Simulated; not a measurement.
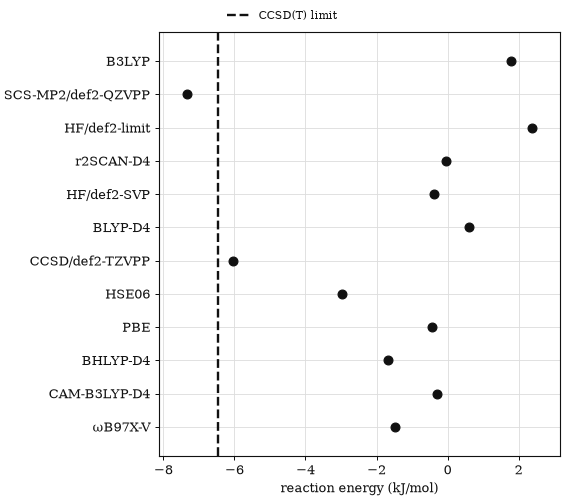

Electronic reaction energy of C₂H₃BF₂ (FB1CC1F) + H₂O (O) → C₂H₄BFO (OC1CB1F) + HF (F) (SMILES in brackets) at several levels (functionals in def2-TZVPP unless a basis is named), isolated molecules at PBE0-D4 triple-zeta geometries, minima by their frequencies, no zero-point or thermal terms. The line is frozen-core CCSD(T) at the basis limit (MP2 extrapolated from triple and quadruple zeta, plus CCSD(T) less MP2 in a smaller set). No dispersion term is added to B3LYP, HSE06 and PBE. The distance of SCS-MP2/def2-QZVPP, HF/def2-SVP and CCSD/def2-TZVPP to the limit includes basis error.

Q: What do zero-point energy and temperature add?

A: Zero-point change 0.3 kJ/mol; at 298.15 K and 1 bar the CCSD(T) limit plus thermal terms gives an enthalpy of reaction of −5.9 and a free energy of −4.0 kJ/mol (harmonic PBE0-D4 modes, ideal gas).

Q: Give the values.

A:
```csv
level,kJ/mol,less CCSD(T) limit
B3LYP,1.8,8.3
SCS-MP2/def2-QZVPP,−7.3,−0.9
HF/def2-limit,2.4,8.9
r2SCAN-D4,−0.1,6.4
HF/def2-SVP,−0.4,6.1
BLYP-D4,0.6,7.1
CCSD/def2-TZVPP,−6.0,0.4
HSE06,−3.0,3.5
PBE,−0.4,6.0
BHLYP-D4,−1.7,4.8
CAM-B3LYP-D4,−0.3,6.2
ωB97X-V,−1.5,5.0
CCSD(T) limit,−6.5,0.0
```
